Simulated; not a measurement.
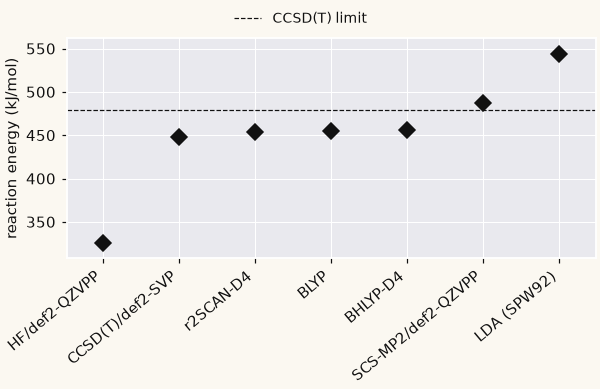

Electronic reaction energy of CH₅FGe ([CH3][GeH2][F]) → CH₂ ([CH2]) [triplet] + GeH₃F ([F][GeH3]) (SMILES in brackets) at several levels (functionals in def2-TZVPP unless a basis is named), isolated molecules at PBE0-D4 triple-zeta geometries, minima by their frequencies, no zero-point or thermal terms. The line is frozen-core CCSD(T) at the basis limit (MP2 extrapolated from triple and quadruple zeta, plus CCSD(T) less MP2 in a smaller set). No dispersion term is added to BLYP. The distance of CCSD(T)/def2-SVP and SCS-MP2/def2-QZVPP to the limit includes basis error. The limit lies 12.5 kJ/mol from CCSD(T)/def2-TZVPP, so the line itself is uncertain by a part of that.

Question: Which level comes closest to the line (CCSD(T) limit), and which misses most?

Answer: Closest SCS-MP2/def2-QZVPP (487.2 kJ/mol), against 478.6 kJ/mol; farthest HF/def2-QZVPP (325.6 kJ/mol).

Question: What do zero-point energy and temperature add?

Answer: Zero-point change −31.1 kJ/mol; at 298.15 K and 1 bar the CCSD(T) limit plus thermal terms gives an enthalpy of reaction of 453.1 and a free energy of 409.9 kJ/mol (harmonic PBE0-D4 modes, ideal gas).

Caveats: no scalar relativity up to krypton; outer-core shells are correlated without core-valence functions, which makes the correlated values less sure; other spin states of the triplet species weren't compared here.
